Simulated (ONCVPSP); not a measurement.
**Run report: In, pseudopotential generation**

- system: indium (In, Z = 49), core [Kr], reference valence 4d10 5s2 5p1, valence charge 13.
- method: ONCV potential, PBE, scalar-relativistic, made with ONCVPSP 4.0.1

**Input file**
```
# ATOM AND REFERENCE CONFIGURATION
# atsym  z   nc   nv     iexc    psfile
  In 49.00    8    3        4      upf
#
#   n    l    f
    1    0    2.00
    2    0    2.00
    2    1    6.00
    3    0    2.00
    3    1    6.00
    3    2   10.00
    4    0    2.00
    4    1    6.00
    4    2   10.00
    5    0    2.00
    5    1    1.00
#
# PSEUDOPOTENTIAL AND OPTIMIZATION
# lmax
    2
#
#   l,   rc,      ep,       ncon, nbas, qcut
    0    1.75    0.00    4    8    2.90
    1    2.40    0.00    3    7    2.70
    2    1.55    0.00    3    7    9.90
#
# LOCAL POTENTIAL
# lloc, lpopt,  rc(5),   dvloc0
    4    5    1.50    6.00
#
# VANDERBILT-KLEINMAN-BYLANDER PROJECTORs
# l, nproj, debl
    0    1    1.20
    1    1    1.20
    2    2    3.70
#
# MODEL CORE CHARGE
# icmod, fcfact, rcfact
    3    4.00    1.45
#
# LOG DERIVATIVE ANALYSIS
# epsh1, epsh2, depsh
   -2.00    5.00    0.02
#
# OUTPUT GRID
# rlmax, drl
    6.00    0.01
#
# TEST CONFIGURATIONS
# ncnf
    4
# nvcnf
#   n    l    f
    3
    4    2   10.00
    5    0    2.00
    5    1    0.00
#
    3
    4    2   10.00
    5    0    1.00
    5    1    0.00
#
    3
    4    2   10.00
    5    0    0.00
    5    1    0.00
#
    3
    4    2    9.00
    5    0    2.00
    5    1    1.00
#
```

Run as:
```bash
oncvpsp.x < In.dat > In.out
```

**Output (extracts)**
```
ONCVPSP  (Optimized Norm-Conservinng Vanderbilt PSeudopotential)
scalar-relativistic version 4.0.1

#   n    l    f        energy (Ha)
    1    0    2.00    -1.0199550E+03
    2    0    2.00    -1.5271681E+02
    2    1    6.00    -1.3706868E+02
    3    0    2.00    -2.8979330E+01
    3    1    6.00    -2.3855262E+01
    3    2   10.00    -1.5901853E+01
    4    0    2.00    -4.3974108E+00
    4    1    6.00    -2.8712316E+00
    4    2   10.00    -6.8439220E-01
    5    0    2.00    -3.0176496E-01
    5    1    1.00    -9.2560952E-02

Reference configufation results
  iterations    22
  all-electron total energy (Ha)   -5.88163595D+03

Begin loop to  construct optimized pseudo wave functions
and semi-local pseudopoentials for all angular momenta

Calculating optimized projector #   1

 for l=   0

    Fraction of norm inside rc  0.169122
    Optimizing pswf for qcut=   2.89 a_B^-1,  ecut=   4.18 Ha
    Residual kinetic energy error=  3.83D-03 Ha

    Energy error per electron        Cutoff
         Ha          eV             Ha
         0.01000     0.27211        3.36
         0.00100     0.02721        9.90
         0.00010     0.00272       51.77
         0.00001     0.00027       65.07

Calculating optimized projector #   1

 for l=   1

    Fraction of norm inside rc  0.192752
    Optimizing pswf for qcut=   2.70 a_B^-1,  ecut=   3.64 Ha
    Residual kinetic energy error=  7.84D-04 Ha

    Energy error per electron        Cutoff
         Ha          eV             Ha
         0.01000     0.27211        0.93
         0.00100     0.02721        3.31
         0.00010     0.00272       18.09
         0.00001     0.00027       35.16

   Wellstate for l =  2  n =  6
     eigenvalue =   3.0156
     asymptotic potential =   3.5156
     half-point radius =  2.9688

Calculating optimized projector #   1

 for l=   2

    Fraction of norm inside rc  0.801669
    Optimizing pswf for qcut=   9.91 a_B^-1,  ecut=  49.13 Ha
    Residual kinetic energy error=  3.49D-07 Ha

    Energy error per electron        Cutoff
         Ha          eV             Ha
         0.01000     0.27211       27.84
         0.00100     0.02721       34.34
         0.00010     0.00272       39.57
         0.00001     0.00027       43.69

Calculating optimized projector #   2

 for l=   2

    Fraction of norm inside rc  0.112227
    Optimizing pswf for qcut=   9.91 a_B^-1,  ecut=  49.13 Ha
    Residual kinetic energy error=  1.60D-06 Ha

    Energy error per electron        Cutoff
         Ha          eV             Ha
         0.01000     0.27211       27.99
         0.00100     0.02721       35.31
         0.00010     0.00272       41.22
         0.00001     0.00027       45.67

Construct Vanderbilt / Kleinmman-Bylander projectors

B matrix Hermiticity error, ll=   2
   1   2   -4.9583E-04

  Orthonormal projector coefficients -8.4507E+00 -2.7319E+00

Model core correction analysis
  based on d2Exc/dn_idn_j

d2excae - all-electron derivatives

   -2.109837D-02   -6.560175D-03   -2.602300D-03
   -6.559520D-03   -2.659527D-02   -2.090575D-02
   -2.601668D-03   -2.090320D-02   -2.572095D-02

d2excps - pseudofunction derivatives with no core correction

   -3.307143D-02   -7.561886D-03   -2.916425D-03
   -7.561039D-03   -2.745547D-02   -2.122753D-02
   -2.915767D-03   -2.122532D-02   -2.586278D-02

rms 2nd derivative error    4.034922E-03

rmatch, rhocmatch    0.9465   11.5743

Teter function model core charge with specified parameters

d2excps - pseudofunction derivatives with core correction

   -2.275206D-02   -7.060066D-03   -2.768280D-03
   -7.059399D-03   -2.698180D-02   -2.106259D-02
   -2.767622D-03   -2.106023D-02   -2.580075D-02

rms 2nd derivative error    6.231290E-04

Pseudoatom total energy  -57.204057

Diagnostic tests using Vanderbilt-Kleinman-Bylander pseudopotentials
  1 or more projectors used as specified by nproj input data

   l    rcore       rmatch      e in        delta e   norm test  slope test

   0   1.7526899   1.8059053  -0.3017650   0.0000007   1.0000040   0.9999962

   1   2.4065675   2.4796361  -0.0925610   0.0000210   1.0000983   0.9994331

   2   1.5550539   1.6022688  -0.6843922  -0.0000133   1.0001467   1.0001550
   2   1.5550539   1.6022688   3.0156078   0.0000752   1.0002363   1.0002363

 Testing for bound ghosts
   n   l    E NL Schr. Eq   E Basis Diag.   E Cutoff

   1   0       -0.301764       -0.284728     60.34

   2   1       -0.092540       -0.079904     26.30

   3   2       -0.684405       -0.683972    107.02

 Testing for highly-localized positive-energy ghosts
       l    <radius>/rc     E Basis Diag.   E Cutoff

       0        0.803770        1.098786     60.34  WARNING - GHOST(+)

Test configuration 0

   n   l     f        eae           eps        diff
   1   0  2.0000-1019.95496395
   2   0  2.0000 -152.71680934
   2   1  6.0000 -137.06867834
   3   0  2.0000  -28.97933047
   3   1  6.0000  -23.85526208
   3   2 10.0000  -15.90185308
   4   0  2.0000   -4.39741076
   4   1  6.0000   -2.87123162
   4   2 10.0000   -0.68439220   -0.68440549   -1.33D-05
   5   0  2.0000   -0.30176496   -0.30176429    6.66D-07
   5   1  1.0000   -0.09256095   -0.09253991    2.10D-05

    Total energies and differences
      AE_ref= -5.88163595D+03  AE_tst= -5.88163595D+03  dif=  0.00D+00
      PS_ref= -5.72040569D+01  PS_tst= -5.72040569D+01  dif=  5.48D-12
      PSP excitation error= -5.48D-12

Test configuration 1

   n   l     f        eae           eps        diff
   1   0  2.0000-1020.23088656
   2   0  2.0000 -152.99126966
   2   1  6.0000 -137.34330486
   3   0  2.0000  -29.25359294
   3   1  6.0000  -24.12953529
   3   2 10.0000  -16.17605630
   4   0  2.0000   -4.67171257
   4   1  6.0000   -3.14569823
   4   2 10.0000   -0.95816598   -0.95676424    1.40D-03
   5   0  2.0000   -0.54849627   -0.54836414    1.32D-04

    Total energies and differences
      AE_ref= -5.88163595D+03  AE_tst= -5.88143885D+03  dif=  1.97D-01
      PS_ref= -5.72040569D+01  PS_tst= -5.70069878D+01  dif=  1.97D-01
      PSP excitation error=  3.23D-05

Test configuration 2

   n   l     f        eae           eps        diff
   1   0  2.0000-1020.62443740
   2   0  2.0000 -153.38008447
   2   1  6.0000 -137.73238653
   3   0  2.0000  -29.64280069
   3   1  6.0000  -24.51873439
   3   2 10.0000  -16.56498989
   4   0  2.0000   -5.06106775
   4   1  6.0000   -3.53499747
   4   2 10.0000   -1.34244364   -1.33848159    3.96D-03
   5   0  1.0000   -0.86991953   -0.86960262    3.17D-04

    Total energies and differences
      AE_ref= -5.88163595D+03  AE_tst= -5.88073196D+03  dif=  9.04D-01
      PS_ref= -5.72040569D+01  PS_tst= -5.63002605D+01  dif=  9.04D-01
      PSP excitation error=  1.86D-04

Test configuration 3

psatom: WARNING lschvkbb convergence error n,l,iter=   2   1   4
ea(ii),et,emin,emax -1.000923E-01 -1.101015E-01 -1.101015E-01 -1.101015E-01
run_config: WARNING for fully non-local PS atom, stg. 1
 WARNING no output for configuration 4

Test configuration 4

   n   l     f        eae           eps        diff
   1   0  2.0000-1020.51280545
   2   0  2.0000 -153.28543114
   2   1  6.0000 -137.63672581
   3   0  2.0000  -29.54042900
   3   1  6.0000  -24.41638278
   3   2 10.0000  -16.46448282
   4   0  2.0000   -4.93098761
   4   1  6.0000   -3.39571517
   4   2  9.0000   -1.17652687   -1.17867897   -2.15D-03
   5   0  2.0000   -0.63929813   -0.63615549    3.14D-03
   5   1  1.0000   -0.37235008   -0.37021377    2.14D-03

    Total energies and differences
      AE_ref= -5.88163595D+03  AE_tst= -5.88071299D+03  dif=  9.23D-01
      PS_ref= -5.72040569D+01  PS_tst= -5.62793329D+01  dif=  9.25D-01
      PSP excitation error= -1.76D-03
```

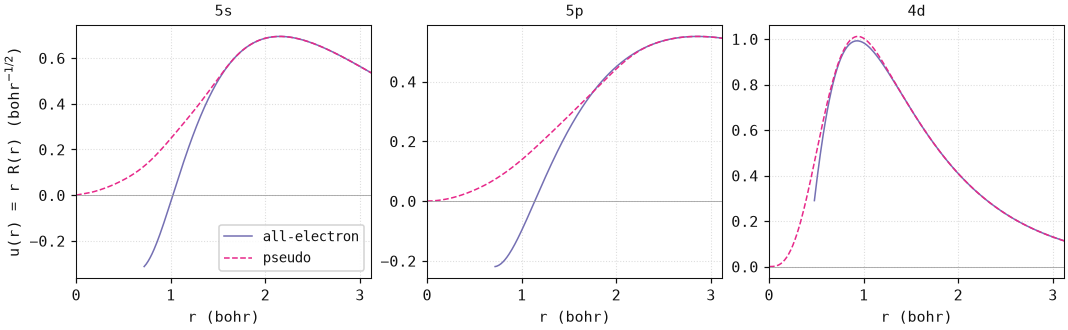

Partial waves u(r) = r R(r), all-electron (solid) and pseudo (dashed). The innermost oscillations of some all-electron curves aren't drawn. Reference configuration 4d10 5s2 5p1.

- Matching radii: 5s at 1.75 bohr; 5p at 2.40 bohr; 4d at 1.55 bohr. The curves merge smoothly, so the plot gives these only roughly.
- Nodes of the pseudo-waves: 5s has no node; 5p has no node; 4d has no node.

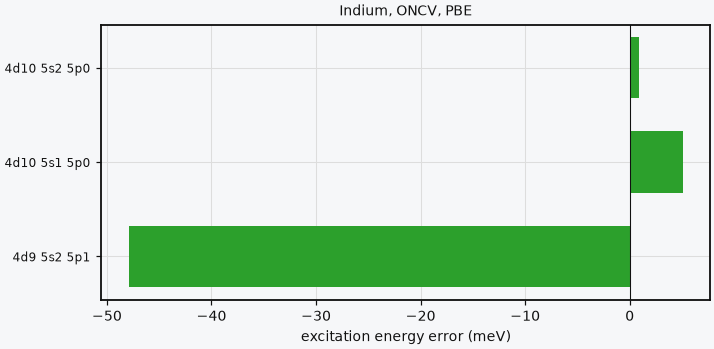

Errors, all-electron minus pseudo, of the energies of valence configurations relative to the unpolarised reference 4d10 5s2 5p1. Not all tests gave a result: 1 of 4 tests not solved.

- Worst configuration: 4d9 5s2 5p1 (charge +1): the error is -48 meV on an all-electron energy of +25.12 eV relative to the reference, or 0.19 %.
- Errors in meV: 4d10 5s2 5p0: +0.9; 4d10 5s1 5p0: +5.1; 4d9 5s2 5p1: -48.
- Configurations within 10 meV and within 50 meV: 2 and 3 of 3.

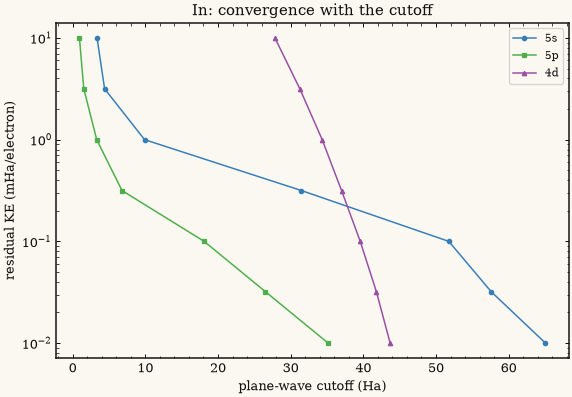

Residual kinetic energy of the pseudo-waves (the first of each channel, and further valence shells) beyond the plane-wave cutoff, as the generator prints it.

- Cutoffs for the occupied states: 34 Ha for 1 mHa and 52 Ha for 0.1 mHa per electron. The first is set by 4d.
- Cutoffs for 1 mHa per electron: 4d: 34 Ha; 5s: 9.9 Ha; 5p: 3.3 Ha.
- Hardest wave at 1 mHa per electron: 4d, with rc = 1.55 bohr and qcut = 9.9 1/bohr. The optimisation minimises, but can't always remove, the kinetic energy above qcut²/2 = 49.0 Ha, and a larger rc would as a rule soften the wave at some cost in transferability.

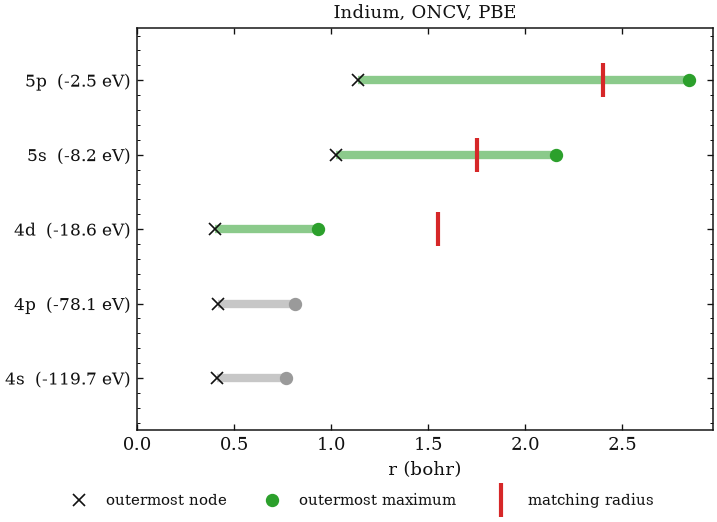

Outer shells of the all-electron reference atom: each bar runs from the outermost node (or the nucleus) to the outermost maximum of u(r); the tick is the radius chosen for the pseudo-wave. Shells without a tick have no pseudo-wave of their own. Levels, nodes and maxima are from ld1.x, scalar-relativistic.

- Radii against the shells: 4d: 1.55 bohr, outside the maximum; 5s: 1.75 bohr, between node and maximum; 5p: 2.40 bohr, between node and maximum.

**Results in brief**

- outcome: generated, with a spurious state above the valence levels
- cutoffs needed: 34 Ha and 52 Ha (the cutoffs at which the residual kinetic energy of the hardest occupied pseudo-wave falls to 1 and 0.1 mHa per electron)
- ghost test: no bound ghost flagged; GHOST(+) flagged for s at 29.9 eV
- configuration tests: 1 of 4 tests not solved
- rms error of d²Exc/dni dnj: 4.03 mHa without and 0.62 mHa with the model core
- largest excitation error among the tests solved: -48 meV (all-electron minus pseudo) for 4d9 5s2 5p1
- clearest signs, in the scattering phases, of states that the all-electron atom lacks: s near 1.1 Ha
- range over which the phases arctan(r R′/R) at the test radius agree within 0.05 rad (a looser test near the poles than one of phase shifts): s: up to about 0.2 Ha; p: up to about 0.9 Ha; d: over the whole range computed; f: not judged, local potential alone
- hardware: 1 CPU thread, shared host
- wall time: 3.3 s

**Notes**

The scattering phases show an s state near 1.1 Ha, 1.4 Ha above the channel's reference energy, that the all-electron atom lacks; it spoils states at that energy. Warnings of the program, in the generation or the tests: psatom: WARNING lschvkbb convergence error n,l,iter= 2 1 4.
